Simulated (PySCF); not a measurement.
## Fe⁺: atomic calculation

- system: Fe⁺, configuration 1s2 2s2 2p6 3s2 3p6 3d5 4s1 5s1, multiplicity 8.
- method: unrestricted wB97X, ANO-RCC-VTZP, spin-free X2C-1e, Gaussian nucleus (PySCF)

## Input file
```python
from pyscf import gto, scf, dft, mp, cc
import basis_set_exchange as bse
mol = gto.M(atom="Fe 0 0 0", charge=1, spin=7, symmetry="D2h",
            basis=gto.basis.parse(bse.get_basis("ANO-RCC-VTZP", elements=["Fe"], fmt="nwchem")),
            nucmod="G")
mf = dft.UKS(mol, xc="WB97X").sfx2c1e()
mf.irrep_nelec = {'Ag': (7, 3), 'B1g': (1, 0), 'B2g': (1, 0), 'B3g': (1, 0), 'B1u': (2, 2), 'B2u': (2, 2), 'B3u': (2, 2)}
mf.kernel()
```

The script is an equivalent of what the driver set up; the driver started from orbitals of its own, so the log can be shorter than this script's would be, and it computed the properties (radii, ⟨L²⟩, response) afterwards. It held the occupations shell by shell, which the script's counts by irreducible representation don't always enforce.

Hardware: 1 CPU thread, shared host.

## Log (extracts)
```
damping factor = 0
level_shift factor = 0
DIIS = <class 'pyscf.scf.diis.CDIIS'>
diis_start_cycle = 1
diis_space = 10
diis_damp = 0
SCF conv_tol = 1e-09
SCF conv_tol_grad = None
number electrons alpha = 16  beta = 9
XC functionals = WB97X
    J.-D. Chai and M. Head-Gordon.,  J. Chem. Phys. 128, 084106 (2008)
cycle= 1 E= -1271.83381203219  delta_E= -0.00316  |g|= 0.0107  |ddm|= 0.0622
cycle= 2 E= -1271.83391009291  delta_E= -9.81e-05  |g|= 0.00277  |ddm|= 0.0192
cycle= 3 E= -1271.83392085062  delta_E= -1.08e-05  |g|= 0.00155  |ddm|= 0.00716
cycle= 4 E= -1271.83392319194  delta_E= -2.34e-06  |g|= 0.000334  |ddm|= 0.00371
cycle= 5 E= -1271.83392349412  delta_E= -3.02e-07  |g|= 5.33e-05  |ddm|= 0.00159
cycle= 6 E= -1271.83392351399  delta_E= -1.99e-08  |g|= 3.86e-06  |ddm|= 0.000518
cycle= 7 E= -1271.83392351402  delta_E= -3.62e-11  |g|= 1.79e-07  |ddm|= 2.09e-05
converged SCF energy = -1271.83392351402  <S^2> = 15.750297  2S+1 = 8.0000743
```

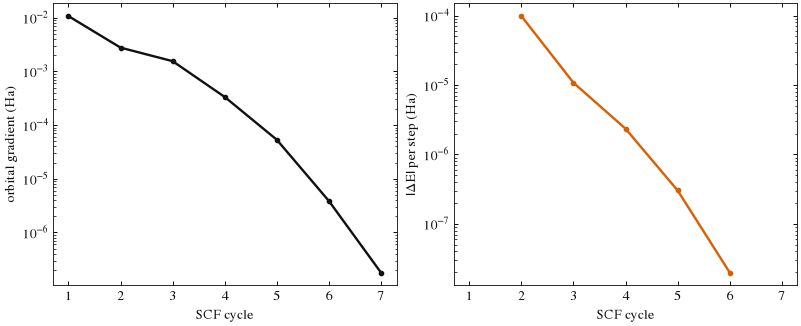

Figure 1. Convergence: orbital gradient and change of the energy from step to step (the smallest changes aren't drawn) against the SCF cycle. The residual falls at every step. It goes from 0.011 to 1.8×10⁻⁷ in 7 steps.

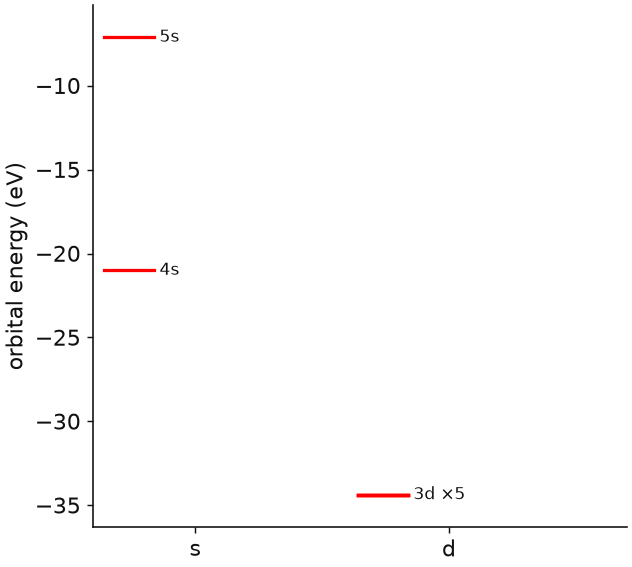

Figure 2. Orbital energies of the mean field, from the top down to −34.4 eV, by angular momentum, α spin at the left of each column and β at the right; ×n counts the orbitals under one label. Empty levels that the record names by l alone aren't drawn. The highest filled orbital is 5s α at −7.11 eV, the lowest empty one d β at −17.8 eV.

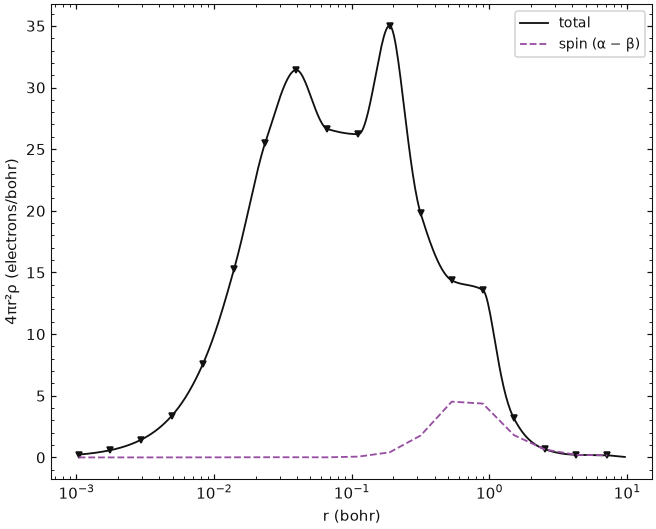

Figure 3. Spherically averaged radial density 4πr²ρ of the mean field and its spin part; markers are the stored points, which are sparse, and the line is a monotone interpolation between them. The largest stored value is 35.0 electrons/bohr at r = 0.19 bohr. Root-mean-square radii of the shells: 2s 0.289, 3s 0.868, 3p 0.920, 3d 1.12, 4s 2.77, 5s 6.43 bohr.

## Results in brief

- outcome: converged
- total energy: −1271.8339 hartree
- ⟨S²⟩: 15.750
- SCF iterations: 7
- CPU time: 11 s (integrals apart)

## Remarks

The driver held the occupations shell by shell, and empty p levels lie below the filled 5s. This is not the ground configuration of the species.
